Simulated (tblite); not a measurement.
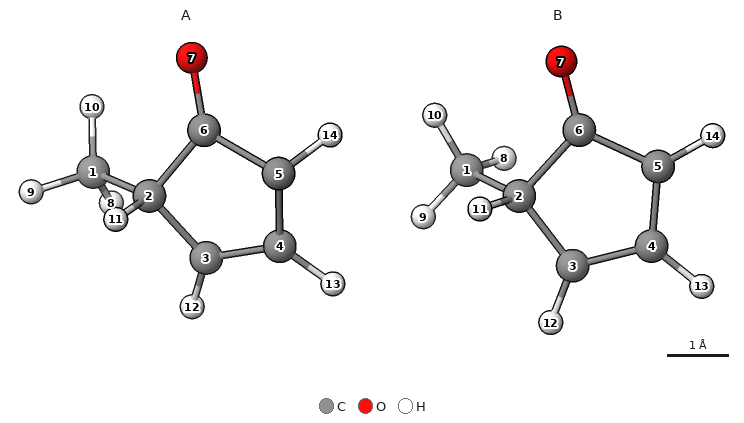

Two geometries of C6H7O (multiplicity 2), drawn at one scale. One is the start of a relaxation, the other its converged end. The picture is a ball-and-stick view, seen at a tilt.

Theory: GFN2-xTB geometry optimisation, gas phase (tblite). 

### Which geometry has the lower energy?

Structure B is the relaxed one. H8 moves most after the best rigid fit: 0.82 Å. By element the largest moves are H 0.82 Å, C 0.58 Å, O 0.25 Å. Some distances before and after: C4–C5 1.500 → 1.394 Å, C5–C6 1.502 → 1.443 Å, C2–C6 1.490 → 1.538 Å, C4–H13 1.106 → 1.077 Å. Bond angles that change, for instance: C4–C5–H14 108.9° → 126.4°, C6–C5–H14 107.1° → 124.0°, C4–C5–C6 102.5° → 109.6°. Among other motions, torsion angles change about C1–C2 by about 50°. After 89 geometry steps the energy has fallen by 30.5 kcal/mol.

Cost: the GFN2-xTB geometry optimisation behind this (14 atoms in its input) took 0.34 s on one thread of Arm Neoverse V2, with a peak memory of 0.18 GiB. The host was shared with other jobs.
